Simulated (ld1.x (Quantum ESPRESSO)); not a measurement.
# An ultrasoft potential for Se, from input to tests

Task: generate the file, and judge it by its errors in other configurations, its logarithmic derivatives, its ghosts and its cutoff.

The numbers are computed with ld1.x (Quantum ESPRESSO) 7.5 (PBEsol, scalar-relativistic, spin-unpolarised reference atom).

### Step 1. The design

Typed settings, in words:

| Item | Value |
| --- | --- |
| element | selenium (Se, Z = 34) |
| type | ultrasoft |
| frozen core | [Ne] |
| valence charge | 24 |
| reference configuration | 3s2 3p6 3d10 4s2 4p4 |
| partial waves | 3s (bound): rcut 0.90, rcutus 0.95 bohr; 4s (bound): rcut 0.90, rcutus 0.95 bohr; 3p (bound): rcut 0.85, rcutus 0.95 bohr; 4p (bound): rcut 0.85, rcutus 0.95 bohr; 3d (bound): rcut 0.95, rcutus 1.15 bohr; 3d channel at -2.6 Ry: rcut 0.95, rcutus 1.15 bohr |
| local potential | all-electron potential smoothed inside 0.80 bohr (lloc = -1) |
| core correction | not asked for |
| augmentation charge | PSQ, radius 0.90 bohr |

An earlier all-electron run gives the scale for the radii.

All-electron outer shells of the reference configuration (PBEsol, scalar-relativistic, ld1.x):

```json
{"shell": "2s", "level (eV)": "-1605.96", "outermost node (bohr)": "0.06", "outermost maximum (bohr)": "0.17"}
{"shell": "2p", "level (eV)": "-1412.93", "outermost node (bohr)": "–", "outermost maximum (bohr)": "0.13"}
{"shell": "3s", "level (eV)": "-213.09", "outermost node (bohr)": "0.24", "outermost maximum (bohr)": "0.50"}
{"shell": "3p", "level (eV)": "-152.76", "outermost node (bohr)": "0.21", "outermost maximum (bohr)": "0.50"}
{"shell": "3d", "level (eV)": "-53.12", "outermost node (bohr)": "–", "outermost maximum (bohr)": "0.45"}
{"shell": "4s", "level (eV)": "-17.29", "outermost node (bohr)": "0.70", "outermost maximum (bohr)": "1.51"}
{"shell": "4p", "level (eV)": "-6.51", "outermost node (bohr)": "0.74", "outermost maximum (bohr)": "1.80"}
```

### Step 2. Generation

Se.in reads:

```
 &input
   title='Se', zed=34., rel=1, dft='PBESOL', iswitch=3,
   config='[Ar] 3d10 4s2 4p4',
   nld=3, rlderiv=1.25, eminld=-18.0, emaxld=5.0, deld=0.04
 /
 &inputp
   pseudotype=3, tm=.true., lloc=-1, rcloc=0.80,
   nlcc=.false.,
   which_augfun='PSQ', rmatch_augfun=0.90,
   file_pseudopw='Se.UPF', file_wfcaegen='ae.wfc', file_wfcncgen='nc.wfc', file_beta='beta', file_chi='chi', file_wfcusgen='us.wfc'
 /
6
3S  1  0   2.00   0.00  0.90  0.95  0.0
4S  2  0   2.00   0.00  0.90  0.95  0.0
3P  2  1   6.00   0.00  0.85  0.95  0.0
4P  3  1   4.00   0.00  0.85  0.95  0.0
3D  3  2  10.00   0.00  0.95  1.15  0.0
3D  3  2   0.00  -2.60  0.95  1.15  0.0
 &test
   configts(1)='3s2 3p6 3d10 4s2 4p4'
 /
```

Started as:

```
$ ld1.x < Se.in > Se.out
```

Output in Se.out (without the banner and most projector matrices):

```text
     Program LD1 v.7.5
     --------------------------- All-electron run ----------------------------

     Se
     scalar relativistic calculation

     atomic number is 34.00
     dft =PBESOL   lsd =0 sic =0 latt =0  beta=0.20 tr2=1.0E-14
     Exchange-correlation= PBESOL
                           (   1   4  10   8   0   0   0)
     mesh =1211 r(mesh) =  99.34906 a.u. xmin = -7.00 dx = 0.01250
     1 Ry =  13.60569312 eV, c = 137.03599908

     n l     nl                  e(Ry)          e(Ha)          e(eV)
     1 0     1S 1( 2.00)      -918.3905      -459.1953    -12495.3394
     2 0     2S 1( 2.00)      -118.0358       -59.0179     -1605.9587
     2 1     2P 1( 6.00)      -103.8487       -51.9243     -1412.9329
     3 0     3S 1( 2.00)       -15.6618        -7.8309      -213.0903
     3 1     3P 1( 6.00)       -11.2273        -5.6137      -152.7552
     3 2     3D 1(10.00)        -3.9042        -1.9521       -53.1197
     4 0     4S 1( 2.00)        -1.2709        -0.6355       -17.2916
     4 1     4P 1( 4.00)        -0.4785        -0.2392        -6.5101

     final scf error:  7.0E-15 reached in  37 iterations

     Etot =   -4856.606378 Ry,   -2428.303189 Ha,  -66077.495998 eV

     Ekin =    4955.356302 Ry,    2477.678151 Ha,   67421.057162 eV
     Encl =  -11711.959396 Ry,   -5855.979698 Ha, -159349.325415 eV
     Eh   =    2072.227662 Ry,    1036.113831 Ha,   28194.093646 eV
     Exc  =    -172.230946 Ry,     -86.115473 Ha,   -2343.321391 eV

     normalization and overlap integrals

     s(1S/1S) =  1.000000  <r> =   0.0441  <r2> =    0.0026  r(max) =   0.0287
     s(2S/2S) =  1.000000  <r> =   0.1961  <r2> =    0.0453  r(max) =   0.1651
     s(2P/2P) =  1.000000  <r> =   0.1712  <r2> =    0.0359  r(max) =   0.1318
     s(3S/3S) =  1.000000  <r> =   0.5745  <r2> =    0.3801  r(max) =   0.5021
     s(3P/3P) =  1.000000  <r> =   0.5899  <r2> =    0.4084  r(max) =   0.5021
     s(3D/3D) =  1.000000  <r> =   0.6308  <r2> =    0.4982  r(max) =   0.4544
     s(4S/4S) =  1.000000  <r> =   1.7946  <r2> =    3.7050  r(max) =   1.5085
     s(4P/4P) =  1.000000  <r> =   2.2971  <r2> =    6.2421  r(max) =   1.7970

     ------------------------ End of All-electron run ------------------------

     --------------------- Generating US pseudopotential ---------------------

      Generating local potential from pseudized AE potential:
      Matching radius rcloc =   0.8000

      Local pseudo, rcloc= 0.797 Estimated cut-off energy=    38.48 Ry
      Wfc-us  3S rcutus= 0.950  Estimated cut-off energy=    60.26 Ry
      Wfc-us  4S rcutus= 0.950  Estimated cut-off energy=   123.47 Ry
      Wfc-us  3P rcutus= 0.950  Estimated cut-off energy=    93.44 Ry
      Wfc-us  4P rcutus= 0.950  Estimated cut-off energy=   174.85 Ry
      Wfc-us  3D rcutus= 1.160  Estimated cut-off energy=    88.91 Ry
      Wfc-us  3D rcutus= 1.160  Estimated cut-off energy=   128.13 Ry

     Q pseudized with Bessel functions
     Expected ecutrho=     523.0822 due to l1=  2   l2=  2

     ------------------- End of pseudopotential generation -------------------

     [... the all-electron block is printed once more ...]


     Computing logarithmic derivative in   1.24285
     Computing logarithmic derivative in   1.24285
     Computing the partial wave expansion
     R is outside the sphere for l=    0 j= 0.00
     R is outside the sphere for l=    0 j= 0.00
     R is outside the sphere for l=    1 j= 0.00
     R is outside the sphere for l=    1 j= 0.00
     R is outside the sphere for l=    2 j= 0.00
     R is outside the sphere for l=    2 j= 0.00

     ---------------------- Testing the pseudopotential ----------------------

     Se
     scalar relativistic calculation

     atomic number is 34.00   valence charge is 24.00
     dft =PBESOL   lsd =0 sic =0 latt =0  beta=0.20 tr2=1.0E-14
     mesh =1211 r(mesh) =  99.34906 xmin = -7.00 dx = 0.01250

     n l     nl             e AE (Ry)        e PS (Ry)    De AE-PS (Ry)
     1 0     3S   1( 2.00)      -15.66185      -15.66136       -0.00049
     2 1     3P   1( 6.00)      -11.22730      -11.22685       -0.00046
     3 2     3D   1(10.00)       -3.90422       -3.90380       -0.00043
     2 0     4S   1( 2.00)       -1.27091       -1.27082       -0.00009
     3 1     4P   1( 4.00)       -0.47848       -0.47842       -0.00006

     eps = 7.9E-15  iter =  7

     Etot =   -4856.606378 Ry,   -2428.303189 Ha,  -66077.495998 eV
     Etotps =  -750.145938 Ry,    -375.072969 Ha,  -10206.255430 eV

     Ekin =     181.629227 Ry,      90.814614 Ha,    2471.191528 eV
     Encl =   -1691.609570 Ry,    -845.804785 Ha,  -23015.520690 eV
     Ehrt =     625.818068 Ry,     312.909034 Ha,    8514.688586 eV
     Ecxc =     -56.836531 Ry,     -28.418265 Ha,    -773.300393 eV
     Epseu=     190.852867 Ry,      95.426433 Ha,    2596.685539 eV

     ---------------------- End of pseudopotential test ----------------------
```

Run time: 2.7 s. Hardware: 1 thread, shared host. (Generation and the later configuration tests together.)

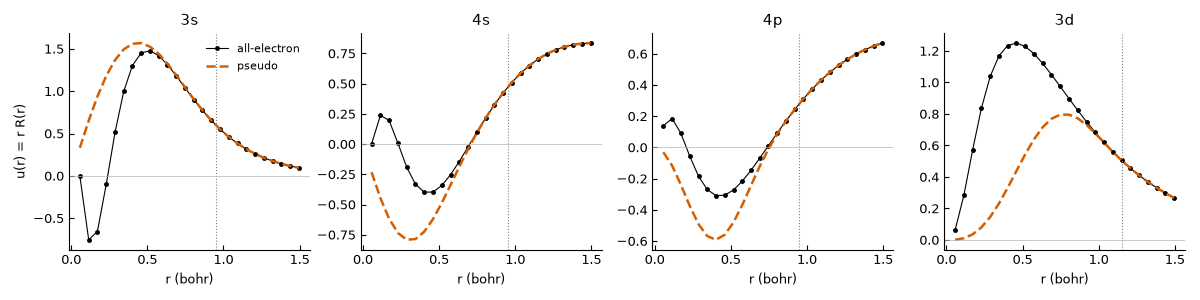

All-electron and pseudo partial waves (3s, 4s, 4p, 3d), with the matching radii dotted. The curves join 26 sampled radii, too few to resolve the innermost nodes.

### Step 3. Configuration tests

Se.test.in reads:

```
 &input
   title='Se', zed=34., rel=1, dft='PBESOL', iswitch=2,
   config='[Ar] 3d10 4s2 4p4'
 /
 &test
   file_pseudo='Se.UPF', nconf=8,
   configts(1)='3s2 3p6 3d10 4s2 4p4',
   configts(2)='3s2 3p6 3d10 4s2 4p3',
   configts(3)='3s2 3p6 3d10 4s2 4p2',
   configts(4)='3s2 3p6 3d10 4s2 4p1',
   configts(5)='3s2 3p6 3d10 4s0 4p6',
   configts(6)='3s2 3p6 3d10 4s2 4p4.3',
   configts(7)='3s2 3p6 3d9 4s2 4p4',
   configts(8)='3s2 3p5 3d10 4s2 4p4'
 /
```

Started as:

```
$ ld1.x < Se.test.in > Se.test.out
```

Se.test.out, the pseudopotential blocks:

```text
     ---------------------- Testing the pseudopotential ----------------------

     Se
     scalar relativistic calculation

     atomic number is 34.00   valence charge is 24.00
     dft =PBESOL   lsd =0 sic =0 latt =0  beta=0.20 tr2=1.0E-14
     mesh =1211 r(mesh) =  99.34906 xmin = -7.00 dx = 0.01250

     n l     nl             e AE (Ry)        e PS (Ry)    De AE-PS (Ry)
     1 0     3S   1( 2.00)      -15.66185      -15.66136       -0.00049
     2 1     3P   1( 6.00)      -11.22730      -11.22685       -0.00046
     3 2     3D   1(10.00)       -3.90422       -3.90380       -0.00043
     2 0     4S   1( 2.00)       -1.27091       -1.27082       -0.00009
     3 1     4P   1( 4.00)       -0.47848       -0.47842       -0.00006

     eps = 9.1E-15  iter =  9

     Etot =   -4856.606378 Ry,   -2428.303189 Ha,  -66077.495998 eV
     Etotps =  -750.145937 Ry,    -375.072969 Ha,  -10206.255419 eV

     Ekin =     181.629228 Ry,      90.814614 Ha,    2471.191532 eV
     Encl =   -1691.609570 Ry,    -845.804785 Ha,  -23015.520700 eV
     Ehrt =     625.818068 Ry,     312.909034 Ha,    8514.688587 eV
     Ecxc =     -56.836531 Ry,     -28.418265 Ha,    -773.300393 eV
     Epseu=     190.852868 Ry,      95.426434 Ha,    2596.685554 eV

     ---------------------- End of pseudopotential test ----------------------

     ---------------------- Testing the pseudopotential ----------------------

     Se
     scalar relativistic calculation

     atomic number is 34.00   valence charge is 24.00
     dft =PBESOL   lsd =0 sic =0 latt =0  beta=0.20 tr2=1.0E-14
     mesh =1211 r(mesh) =  99.34906 xmin = -7.00 dx = 0.01250

     n l     nl             e AE (Ry)        e PS (Ry)    De AE-PS (Ry)
     1 0     3S   1( 2.00)      -16.43437      -16.42889       -0.00548  !
     2 1     3P   1( 6.00)      -11.99967      -11.99476       -0.00492
     3 2     3D   1(10.00)       -4.67523       -4.66997       -0.00526  !
     2 0     4S   1( 2.00)       -1.97535       -1.97352       -0.00183
     3 1     4P   1( 3.00)       -1.13318       -1.13356        0.00038

     eps = 8.5E-15  iter = 12

     Etot =   -4855.808946 Ry,   -2427.904473 Ha,  -66066.646387 eV
     Etotps =  -749.348293 Ry,    -374.674147 Ha,  -10195.402919 eV
     dEtot_ae =       0.797432 Ry
     dEtot_ps =       0.797644 Ry,   Delta E=      -0.000212 Ry

     Ekin =     179.684087 Ry,      89.842044 Ha,    2444.726553 eV
     Encl =   -1673.326770 Ry,    -836.663385 Ha,  -22766.770534 eV
     Ehrt =     608.141549 Ry,     304.070774 Ha,    8274.187286 eV
     Ecxc =     -56.254984 Ry,     -28.127492 Ha,    -765.388048 eV
     Epseu=     192.407825 Ry,      96.203913 Ha,    2617.841823 eV

     ---------------------- End of pseudopotential test ----------------------

     ---------------------- Testing the pseudopotential ----------------------

     Se
     scalar relativistic calculation

     atomic number is 34.00   valence charge is 24.00
     dft =PBESOL   lsd =0 sic =0 latt =0  beta=0.20 tr2=1.0E-14
     mesh =1211 r(mesh) =  99.34906 xmin = -7.00 dx = 0.01250

     n l     nl             e AE (Ry)        e PS (Ry)    De AE-PS (Ry)
     1 0     3S   1( 2.00)      -17.33509      -17.32370       -0.01139  !
     2 1     3P   1( 6.00)      -12.90001      -12.88994       -0.01007  !
     3 2     3D   1(10.00)       -5.57281       -5.56172       -0.01109  !
     2 0     4S   1( 2.00)       -2.76859       -2.76446       -0.00413
     3 1     4P   1( 2.00)       -1.87353       -1.87564        0.00212

     eps = 7.4E-15  iter = 11

     Etot =   -4854.311980 Ry,   -2427.155990 Ha,  -66046.279128 eV
     Etotps =  -747.850003 Ry,    -373.925002 Ha,  -10175.017648 eV
     dEtot_ae =       2.294398 Ry
     dEtot_ps =       2.295934 Ry,   Delta E=      -0.001536 Ry

     Ekin =     176.082357 Ry,      88.041178 Ha,    2395.722509 eV
     Encl =   -1652.054595 Ry,    -826.027297 Ha,  -22477.347835 eV
     Ehrt =     588.419679 Ry,     294.209840 Ha,    8005.857580 eV
     Ecxc =     -55.579573 Ry,     -27.789786 Ha,    -756.198612 eV
     Epseu=     195.282128 Ry,      97.641064 Ha,    2656.948711 eV

     ---------------------- End of pseudopotential test ----------------------

     ---------------------- Testing the pseudopotential ----------------------

     Se
     scalar relativistic calculation

     atomic number is 34.00   valence charge is 24.00
     dft =PBESOL   lsd =0 sic =0 latt =0  beta=0.20 tr2=1.0E-14
     mesh =1211 r(mesh) =  99.34906 xmin = -7.00 dx = 0.01250

     n l     nl             e AE (Ry)        e PS (Ry)    De AE-PS (Ry)
     1 0     3S   1( 2.00)      -18.34214      -18.32566       -0.01649  !
     2 1     3P   1( 6.00)      -13.90639      -13.89213       -0.01425  !
     3 2     3D   1(10.00)       -6.57481       -6.55848       -0.01634  !
     2 0     4S   1( 2.00)       -3.62854       -3.62201       -0.00653  !
     3 1     4P   1( 1.00)       -2.67908       -2.68552        0.00644  !

     eps = 6.8E-15  iter = 14

     Etot =   -4852.040763 Ry,   -2426.020381 Ha,  -66015.377641 eV
     Etotps =  -745.574444 Ry,    -372.787222 Ha,  -10144.057083 eV
     dEtot_ae =       4.565615 Ry
     dEtot_ps =       4.571493 Ry,   Delta E=      -0.005878 Ry

     Ekin =     170.548801 Ry,      85.274401 Ha,    2320.434653 eV
     Encl =   -1628.273978 Ry,    -814.136989 Ha,  -22153.796066 eV
     Ehrt =     567.276103 Ry,     283.638052 Ha,    7718.184575 eV
     Ecxc =     -54.844049 Ry,     -27.422024 Ha,    -746.191295 eV
     Epseu=     199.718678 Ry,      99.859339 Ha,    2717.311050 eV

     ---------------------- End of pseudopotential test ----------------------

     ---------------------- Testing the pseudopotential ----------------------

     Se
     scalar relativistic calculation

     atomic number is 34.00   valence charge is 24.00
     dft =PBESOL   lsd =0 sic =0 latt =0  beta=0.20 tr2=1.0E-14
     mesh =1211 r(mesh) =  99.34906 xmin = -7.00 dx = 0.01250

     n l     nl             e AE (Ry)        e PS (Ry)    De AE-PS (Ry)
     1 0     3S   1( 2.00)      -15.89678      -15.92377        0.02698  !
     2 1     3P   1( 6.00)      -11.46096      -11.48349        0.02253  !
     3 2     3D   1(10.00)       -4.13259       -4.16012        0.02753  !
     2 0     4S   1( 0.00)       -1.38847       -1.40210        0.01363  !
     3 1     4P   1( 6.00)       -0.56610       -0.56450       -0.00160

     eps = 5.5E-15  iter = 14

     Etot =   -4854.990904 Ry,   -2427.495452 Ha,  -66055.516356 eV
     Etotps =  -748.516042 Ry,    -374.258021 Ha,  -10184.079571 eV
     dEtot_ae =       1.615474 Ry
     dEtot_ps =       1.629895 Ry,   Delta E=      -0.014421 Ry

     Ekin =     183.809295 Ry,      91.904647 Ha,    2500.852855 eV
     Encl =   -1684.216699 Ry,    -842.108349 Ha,  -22914.935554 eV
     Ehrt =     620.553270 Ry,     310.276635 Ha,    8443.057356 eV
     Ecxc =     -56.644421 Ry,     -28.322211 Ha,    -770.686613 eV
     Epseu=     187.982513 Ry,      93.991257 Ha,    2557.632385 eV

     ---------------------- End of pseudopotential test ----------------------

     ---------------------- Testing the pseudopotential ----------------------

     Se
     scalar relativistic calculation

     atomic number is 34.00   valence charge is 24.00
     dft =PBESOL   lsd =0 sic =0 latt =0  beta=0.20 tr2=1.0E-14
     mesh =1211 r(mesh) =  99.34906 xmin = -7.00 dx = 0.01250

     n l     nl             e AE (Ry)        e PS (Ry)    De AE-PS (Ry)
     1 0     3S   1( 2.00)      -15.46074      -15.46137        0.00062
     2 1     3P   1( 6.00)      -11.02621      -11.02676        0.00055
     3 2     3D   1(10.00)       -3.70330       -3.70395        0.00065
     2 0     4S   1( 2.00)       -1.08238       -1.08265        0.00027
     3 1     4P   1( 4.30)       -0.30363       -0.30356       -0.00007

     eps = 9.3E-15  iter =  9

     Etot =   -4856.723386 Ry,   -2428.361693 Ha,  -66079.087967 eV
     Etotps =  -750.262942 Ry,    -375.131471 Ha,  -10207.847347 eV
     dEtot_ae =      -0.117008 Ry
     dEtot_ps =      -0.117004 Ry,   Delta E=      -0.000003 Ry

     Ekin =     181.927877 Ry,      90.963939 Ha,    2475.254869 eV
     Encl =   -1696.381646 Ry,    -848.190823 Ha,  -23080.448088 eV
     Ehrt =     630.565382 Ry,     315.282691 Ha,    8579.279076 eV
     Ecxc =     -56.985387 Ry,     -28.492694 Ha,    -775.325692 eV
     Epseu=     190.610832 Ry,      95.305416 Ha,    2593.392488 eV

     ---------------------- End of pseudopotential test ----------------------

     ---------------------- Testing the pseudopotential ----------------------

     Se
     scalar relativistic calculation

     atomic number is 34.00   valence charge is 24.00
     dft =PBESOL   lsd =0 sic =0 latt =0  beta=0.20 tr2=1.0E-14
     mesh =1211 r(mesh) =  99.34906 xmin = -7.00 dx = 0.01250

     n l     nl             e AE (Ry)        e PS (Ry)    De AE-PS (Ry)
     1 0     3S   1( 2.00)      -17.36070      -17.35722       -0.00348
     2 1     3P   1( 6.00)      -12.90876      -12.89874       -0.01002  !
     3 2     3D   1( 9.00)       -5.56116       -5.53951       -0.02165  !
     2 0     4S   1( 2.00)       -2.17689       -2.18249        0.00559  !
     3 1     4P   1( 4.00)       -1.26855       -1.26214       -0.00641  !

     eps = 8.5E-15  iter = 15

     Etot =   -4851.896025 Ry,   -2425.948012 Ha,  -66013.408376 eV
     Etotps =  -745.443790 Ry,    -372.721895 Ha,  -10142.279441 eV
     dEtot_ae =       4.710353 Ry
     dEtot_ps =       4.702148 Ry,   Delta E=       0.008206 Ry

     Ekin =     190.539926 Ry,      95.269963 Ha,    2592.427761 eV
     Encl =   -1646.773087 Ry,    -823.386544 Ha,  -22405.489266 eV
     Ehrt =     591.313718 Ry,     295.656859 Ha,    8045.232993 eV
     Ecxc =     -54.948807 Ry,     -27.474404 Ha,    -747.616609 eV
     Epseu=     174.424460 Ry,      87.212230 Ha,    2373.165681 eV

     ---------------------- End of pseudopotential test ----------------------

     ---------------------- Testing the pseudopotential ----------------------

     Se
     scalar relativistic calculation

     atomic number is 34.00   valence charge is 24.00
     dft =PBESOL   lsd =0 sic =0 latt =0  beta=0.20 tr2=1.0E-14
     mesh =1211 r(mesh) =  99.34906 xmin = -7.00 dx = 0.01250

     n l     nl             e AE (Ry)        e PS (Ry)    De AE-PS (Ry)
     1 0     3S   1( 2.00)      -17.39525      -17.38975       -0.00550  !
     2 1     3P   1( 5.00)      -12.94500      -12.93135       -0.01365  !
     3 2     3D   1(10.00)       -5.57970       -5.56897       -0.01074  !
     2 0     4S   1( 2.00)       -2.18074       -2.18306        0.00232
     3 1     4P   1( 4.00)       -1.27027       -1.26479       -0.00549  !

     eps = 9.1E-15  iter = 12

     Etot =   -4844.543658 Ry,   -2422.271829 Ha,  -65913.374330 eV
     Etotps =  -738.082973 Ry,    -369.041486 Ha,  -10042.130424 eV
     dEtot_ae =      12.062720 Ry
     dEtot_ps =      12.062965 Ry,   Delta E=      -0.000245 Ry

     Ekin =     185.458666 Ry,      92.729333 Ha,    2523.293697 eV
     Encl =   -1646.022247 Ry,    -823.011124 Ha,  -22395.273567 eV
     Ehrt =     590.758515 Ry,     295.379257 Ha,    8037.679063 eV
     Ecxc =     -54.878845 Ry,     -27.439423 Ha,    -746.664725 eV
     Epseu=     186.600939 Ry,      93.300469 Ha,    2538.835107 eV

     ---------------------- End of pseudopotential test ----------------------
```

Excitation and ionisation energies from 3s2 3p6 3d10 4s2 4p4, with the error of the potential.

```csv
valence configuration,charge,ΔE all-electron (eV),error AE − PS (meV)
3s2 3p6 3d10 4s2 4p3,+1,10.850,-2.9
3s2 3p6 3d10 4s2 4p2,+2,31.217,-21
3s2 3p6 3d10 4s2 4p1,+3,62.118,-80
3s2 3p6 3d10 4s0 4p6,0,21.980,-196
3s2 3p6 3d10 4s2 4p4.3,-0.3,-1.592,0.0
3s2 3p6 3d9 4s2 4p4,+1,64.088,+112
3s2 3p5 3d10 4s2 4p4,+1,164.122,-3.3
```

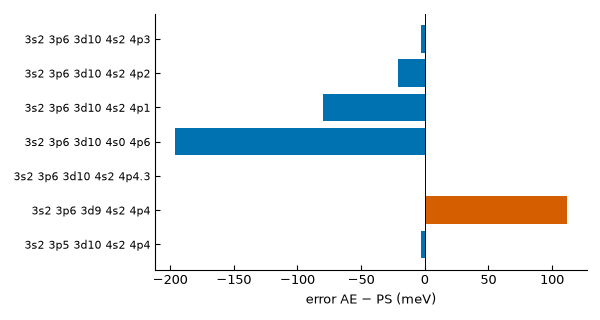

Error of the potential in each test configuration.

### Step 4. Does it scatter like the atom?

Taken from the files of the generation run. The phase is arctan(r·u′/u) with u = r·R, unwrapped, with energies in Ry. A pole is an energy at which the radial function vanishes at the test radius. The pseudo phase is shifted by a multiple of π to meet the all-electron one at the reference energy. Levels narrower than the energy grid can be missing from the poles. Left out: p, where the overlap operator is not positive , so their phases aren't trusted. The last column is the largest difference on the grid between −1 and +1 Ry.

```tsv
channel	radius (bohr)	reference (Ry)	poles AE	poles PS	window around the reference with phases within 0.05 rad (Ry)	largest difference near zero (rad)
s	1.24	-1.27	-15.27	-15.27	the whole range	0.000
d	1.24	-3.90	-3.05	-3.05	the whole range	0.000
```

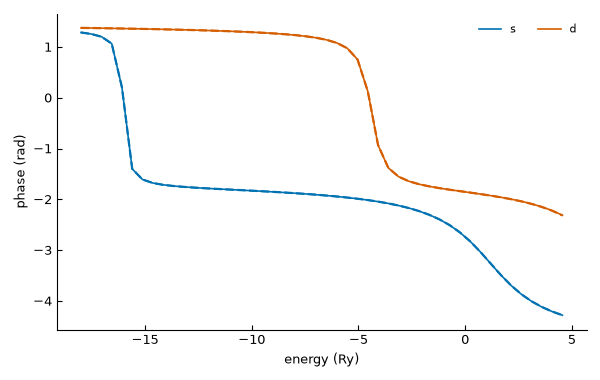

Phases by channel: all-electron solid, pseudo dashed.

### Step 5. Cutoff and ghost test in a Bessel basis

A separate test, outside the generator: the pseudo-atom's Hamiltonian at the reference potential is diagonalised in spherical Bessel functions j_l(qr) that vanish at 20 bohr, with q² up to the cutoff.

No cutoffs are read. The overlap operator is not positive in p (lowest eigenvalue -3.735), so the test is not defined there. The ghost test is not conclusive.

### Step 6. Outcome

```
                                                quantity                               value
                                                 cutoffs                      not determined
                                            bound ghosts                      not determined
                            largest test error (AE − PS)  -196 meV, for 3s2 3p6 3d10 4s0 4p6
largest phase difference near zero energy, channels read                           0.000 rad
         lowest eigenvalue of the overlap (Bessel basis)                          -3.735 (p)
               density cutoff estimated by the generator                              523 Ry
```

What this shows: The overlap operator is not positive definite in p, so a plane-wave run would break down once the basis is large enough. By total energies transferability is poor: the largest error is 196 meV on 22.0 eV, for 3s2 3p6 3d10 4s0 4p6. No cutoffs are read. Ghosts could not be judged. Near zero energy the phases of the channels with partial waves that could be evaluated agree within 0.001 rad. All of this concerns the isolated atom, not yet a solid.
